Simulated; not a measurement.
# States layer by layer in 2H-WS₂ monolayer

The density of states of 2H-WS₂ monolayer, projected onto the atoms of each layer (PBE-D3(BJ), 54 × 54 k-points in the plane). Symbols along the top name the layers, the dashed line is the valence edge. The brightest or darkest 1 % of values share one colour.

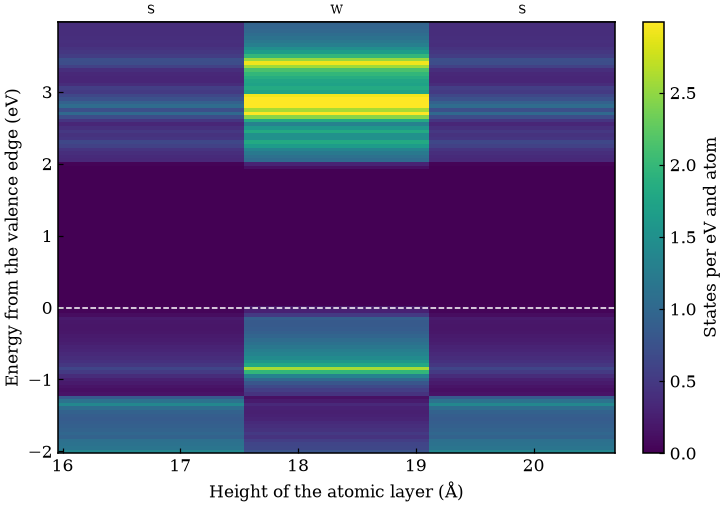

On this mesh of k-points the gap is 1.92 eV, and no layer has states in it. In the top 1 eV of the valence band the W layer at 18.3 Å has the most states per atom (1.09 per eV), in the lowest 1 eV of the conduction band the W layer at 18.3 Å (1.74). Spin–orbit coupling is left out.

Values given without a source come from calculations.

The run (SCF, bands and DOS, PBE-D3(BJ), WS2, 3 atoms, k-mesh 54×54×1, cutoff 420 eV) took 1.7 min on 4 threads of Arm Neoverse N1, shared host.
